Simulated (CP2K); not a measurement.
**UPBE0/TZV2P-MOLOPT-SCAN-GTH (core potential, admm type ADMM1, ngrids 5) run of Te2 (SMILES [Te]=[Te])**

What is the energy difference between two shapes of Te2 at UPBE0/TZV2P-MOLOPT-SCAN-GTH (core potential, admm type ADMM1, ngrids 5)? 

The results are computed with CP2K 2026.2.

2 further runs of the same task are left out: 2 set aside as unsound or not needed.

## 1. The molecule

The species is Te2 (2 atoms), meant as a triplet with charge 0. As SMILES, `[Te]=[Te]`. Geometry: a GFN2-xTB relaxation, a rough one for these elements and not checked as a minimum.

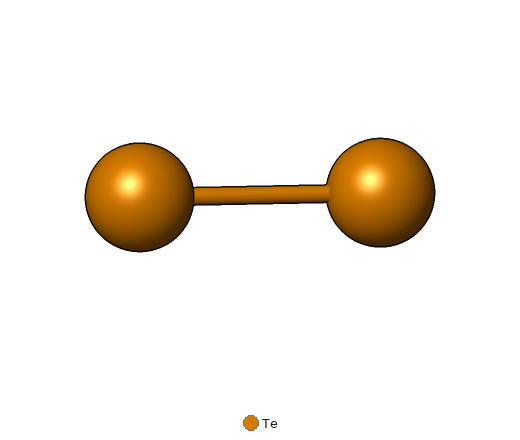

Viewed from a chosen angle; tellurium orange.

## 2. A single-point energy at UPBE0/TZV2P-MOLOPT-SCAN-GTH (core potential, admm type ADMM1, ngrids 5)

Input file mol.inp:

```
&GLOBAL
   PROJECT_NAME mol
   RUN_TYPE ENERGY
   PRINT_LEVEL MEDIUM
&END GLOBAL

&FORCE_EVAL
   METHOD QUICKSTEP
   &DFT
      BASIS_SET_FILE_NAME BASIS_MOLOPT_UZH
      BASIS_SET_FILE_NAME BASIS_ADMM_UZH
      POTENTIAL_FILE_NAME POTENTIAL_UZH
      CHARGE 0
      MULTIPLICITY 3
      UKS T
      # Quickstep
      &QS
         METHOD GAPW
         EPS_DEFAULT 1.0E-10
      &END QS
      # real-space grids
      &MGRID
         CUTOFF 320
         REL_CUTOFF 50
         NGRIDS 5
      &END MGRID
      # no periodic images
      &POISSON
         PERIODIC NONE
         POISSON_SOLVER MULTIPOLE
      &END POISSON
      &SCF
         SCF_GUESS ATOMIC
         EPS_SCF 1.0E-06
         MAX_SCF 40
         &OT ON
            MINIMIZER DIIS
            PRECONDITIONER FULL_ALL
         &END OT
         &OUTER_SCF
            EPS_SCF 1.0E-06
            MAX_SCF 10
         &END OUTER_SCF
      &END SCF
      # functional
      &XC
         &XC_FUNCTIONAL
            &PBE
               SCALE_X 0.75
               SCALE_C 1.0
            &END PBE
         &END XC_FUNCTIONAL
         &HF
            FRACTION 0.25
            &SCREENING
               EPS_SCHWARZ 1.0E-09
               SCREEN_ON_INITIAL_P F
            &END SCREENING
            &INTERACTION_POTENTIAL
               POTENTIAL_TYPE COULOMB
            &END INTERACTION_POTENTIAL
            &MEMORY
               MAX_MEMORY 1050
            &END MEMORY
         &END HF
      &END XC
      &AUXILIARY_DENSITY_MATRIX_METHOD
         ADMM_TYPE ADMM1
         EXCH_CORRECTION_FUNC NONE
      &END AUXILIARY_DENSITY_MATRIX_METHOD
      &PRINT
         &MOMENTS
            PERIODIC F
            REFERENCE COM
            MAX_MOMENT 1
         &END MOMENTS
         &MO_CUBES
            NLUMO 3
            NHOMO -1
            WRITE_CUBE F
         &END MO_CUBES
         &HIRSHFELD OFF
         &END HIRSHFELD
      &END PRINT
   &END DFT
   &SUBSYS
      # vacuum box
      &CELL
         ABC [angstrom] 7 7 9.6
         PERIODIC NONE
      &END CELL
      &COORD
         UNIT bohr
         Te     0.0000000     0.0000000     0.0000000
         Te     0.0000000     0.0000000     4.9181445
      &END COORD
      &TOPOLOGY
         &CENTER_COORDINATES
         &END CENTER_COORDINATES
      &END TOPOLOGY
      &KIND Te
         BASIS_SET ORB TZV2P-MOLOPT-SCAN-GTH-q6
         BASIS_SET AUX_FIT admm-dzp-q6
         POTENTIAL GTH-PBE0-q6
      &END KIND
   &END SUBSYS
&END FORCE_EVAL
```

Started as:

```sh
$ OMP_NUM_THREADS=1 cp2k.psmp -i mol.inp > mol.out 2>&1
```

Standard output:

```text
CP2K| version string:                                       CP2K version 2026.2
[...]
 GLOBAL| Method name                                                        CP2K
[...]
 GLOBAL| Run type                                                         ENERGY
[...]
 DFT| Spin unrestricted (spin-polarized) Kohn-Sham calculation               UKS
 DFT| Multiplicity                                                             3
[...]
 DFT| Charge                                                                   0
[...]
 FUNCTIONAL| PBE:
 QS| Method:                                                                GAPW
[...]
 QS| Density cutoff [a.u.]:                                                160.0
[...]
 QS| Relative density cutoff [a.u.]:                                        25.0
[...]
                             - Atoms:                                          2
[...]
                             - Spherical basis functions:                     58
[...]
 Number of electrons:                                                          7
[...]
     1 OT DIIS     0.15E+00    0.7     0.08196399       -15.6892133611 -1.57E+01
[...]
    32 OT DIIS     0.15E+00    0.6     0.00000080       -16.3450479676 -5.43E-10
  *** SCF run converged in    32 steps ***
[...]
  Overlap energy of the core charge distribution:               0.00000000967987
  Self energy of the core charge distribution:                -35.41987168971971
  Core Hamiltonian energy:                                      7.06671560721842
  Hartree energy:                                              15.52952854362700
  Exchange-correlation energy:                                 -2.74274687979418
  Hartree-Fock Exchange energy:                                -0.77867355863885
[...]
                     Mulliken Population Analysis
 #  Atom  Element  Kind  Atomic population (alpha,beta) Net charge  Spin moment
       1     Te       1         3.500002     2.499998     0.000000     1.000004
       2     Te       1         3.499998     2.500002    -0.000000     0.999996
 # Total charge and spin        7.000000     5.000000    -0.000000     2.000000
[...]
  Dipole moment [Debye]
    X= -0.3806722E-06 Y=  0.1075789E-04 Z=  0.1436958E-04  Total=      0.0000180
[...]
 WARNING : did not converge in ot_eigensolver
 number of iterations          299  exceeded maximum
 current gradient / target gradient   6.0657501944989891E-005  /    1.0000000000000001E-005
[...]
 WARNING : did not converge in ot_eigensolver
 number of iterations          299  exceeded maximum
 current gradient / target gradient   1.6243525065545157E-005  /    1.0000000000000001E-005
[...]
 HOMO - LUMO gap [eV] :    3.384124
 ENERGY| Total FORCE_EVAL ( QS ) energy [hartree]            -16.345047967627458
[...]
```

Run time: 23 s. Hardware: 1 thread of Arm Neoverse V2, shared host; peak memory 0.51 GiB.

## 3. The distorted shape, same level

Input file mol.inp:

```
&GLOBAL
 PROJECT_NAME mol
 RUN_TYPE ENERGY
 PRINT_LEVEL MEDIUM
&END

&FORCE_EVAL
 METHOD QS
 &DFT
  BASIS_SET_FILE_NAME BASIS_MOLOPT_UZH
  BASIS_SET_FILE_NAME BASIS_ADMM_UZH
  POTENTIAL_FILE_NAME POTENTIAL_UZH
  CHARGE 0
  MULTIPLICITY 3
  UKS T
  &QS
   METHOD GAPW
   EPS_DEFAULT 1.0E-10
  &END
  &MGRID
   CUTOFF 320
   REL_CUTOFF 50
   NGRIDS 5
  &END
  &POISSON
   PERIODIC NONE
   POISSON_SOLVER MULTIPOLE
  &END
  ! self-consistent field
  &SCF
   SCF_GUESS ATOMIC
   EPS_SCF 1.0E-06
   MAX_SCF 40
   &OT ON
    MINIMIZER DIIS
    PRECONDITIONER FULL_ALL
   &END
   &OUTER_SCF
    EPS_SCF 1.0E-06
    MAX_SCF 10
   &END
  &END
  &XC
   &XC_FUNCTIONAL
    &PBE
     SCALE_X 0.75
     SCALE_C 1.0
    &END
   &END
   &HF
    FRACTION 0.25
    &SCREENING
     EPS_SCHWARZ 1.0E-09
     SCREEN_ON_INITIAL_P F
    &END
    &INTERACTION_POTENTIAL
     POTENTIAL_TYPE COULOMB
    &END
    &MEMORY
     MAX_MEMORY 1050
    &END
   &END
  &END
  &AUXILIARY_DENSITY_MATRIX_METHOD
   ADMM_TYPE ADMM1
   EXCH_CORRECTION_FUNC NONE
  &END
  ! extra output
  &PRINT
   &MOMENTS
    PERIODIC F
    REFERENCE COM
    MAX_MOMENT 1
   &END
   &MO_CUBES
    NLUMO 3
    NHOMO -1
    WRITE_CUBE F
   &END
   &HIRSHFELD OFF
   &END
  &END
 &END
 ! atoms, cell and kinds
 &SUBSYS
  ! vacuum box
  &CELL
   ABC [angstrom] 7.2 7.1 9.6
   PERIODIC NONE
  &END
  &COORD
   UNIT bohr
   Te     0.2219805    -0.1899307    -0.0018444
   Te    -0.1046455    -0.0344138     4.9343848
  &END
  &TOPOLOGY
   &CENTER_COORDINATES
   &END
  &END
  &KIND Te
   BASIS_SET ORB TZV2P-MOLOPT-SCAN-GTH-q6
   BASIS_SET AUX_FIT admm-dzp-q6
   POTENTIAL GTH-PBE0-q6
  &END
 &END
&END
```

Started as:

```sh
$ OMP_NUM_THREADS=1 cp2k.psmp -i mol.inp -o mol.out
```

Standard output:

```text
CP2K| version string:                                       CP2K version 2026.2
[...]
 GLOBAL| Method name                                                        CP2K
[...]
 GLOBAL| Run type                                                         ENERGY
[...]
 DFT| Spin unrestricted (spin-polarized) Kohn-Sham calculation               UKS
 DFT| Multiplicity                                                             3
[...]
 DFT| Charge                                                                   0
[...]
 FUNCTIONAL| PBE:
 QS| Method:                                                                GAPW
[...]
 QS| Density cutoff [a.u.]:                                                160.0
[...]
 QS| Relative density cutoff [a.u.]:                                        25.0
[...]
                             - Atoms:                                          2
[...]
                             - Spherical basis functions:                     58
[...]
 Number of electrons:                                                          7
[...]
     1 OT DIIS     0.15E+00    0.8     0.08890115       -15.6806120459 -1.57E+01
[...]
    34 OT DIIS     0.15E+00    0.7     0.00000095       -16.3444779870 -3.37E-10
  *** SCF run converged in    34 steps ***
[...]
  Overlap energy of the core charge distribution:               0.00000000755843
  Self energy of the core charge distribution:                -35.41987168971971
  Core Hamiltonian energy:                                      7.05724449784259
  Hartree energy:                                              15.53580281134005
  Exchange-correlation energy:                                 -2.73998081771314
  Hartree-Fock Exchange energy:                                -0.77767279630801
[...]
                     Mulliken Population Analysis
 #  Atom  Element  Kind  Atomic population (alpha,beta) Net charge  Spin moment
       1     Te       1         3.500016     2.499980     0.000004     1.000037
       2     Te       1         3.499984     2.500020    -0.000004     0.999963
 # Total charge and spin        7.000000     5.000000     0.000000     2.000000
[...]
  Dipole moment [Debye]
    X= -0.5263402E-05 Y= -0.4476684E-05 Z= -0.8561421E-04  Total=      0.0000859
[...]
 WARNING : did not converge in ot_eigensolver
 number of iterations          299  exceeded maximum
 current gradient / target gradient   1.3415883571779706E-005  /    1.0000000000000001E-005
[...]
 WARNING : did not converge in ot_eigensolver
 number of iterations          299  exceeded maximum
 current gradient / target gradient   1.1033576122896742E-005  /    1.0000000000000001E-005
[...]
 HOMO - LUMO gap [eV] :    3.330557
 ENERGY| Total FORCE_EVAL ( QS ) energy [hartree]            -16.344477986999795
[...]
```

Wall time 27 s (1 thread of Arm Neoverse V2, shared host); peak memory 0.56 GiB.

## 4. What came out

Level: UPBE0/TZV2P-MOLOPT-SCAN-GTH (core potential, admm type ADMM1, ngrids 5).

| quantity | value |
| --- | --- |
| first shape: total energy | -16.34505 Eh |
| first shape: dipole moment | 0.00 D |
| first shape: HOMO energy (highest over α and β) | -6.10 eV |
| first shape: LUMO energy (lowest over α and β) | -3.41 eV |
| first shape: ⟨S²⟩ | 2.007 |
| distorted shape: total energy | -16.34448 Eh |
| distorted shape: dipole moment | 0.00 D |
| distorted shape: HOMO energy (highest over α and β) | -6.13 eV |
| distorted shape: LUMO energy (lowest over α and β) | -3.44 eV |
| distorted shape: ⟨S²⟩ | 2.007 |
| energy change with the atoms displaced | 0.016 eV |

**Reading.** With the atoms displaced the energy rises by 0.02 eV (1.5 kJ/mol). The first shape isn't relaxed at this level, so the change isn't measured from a minimum.
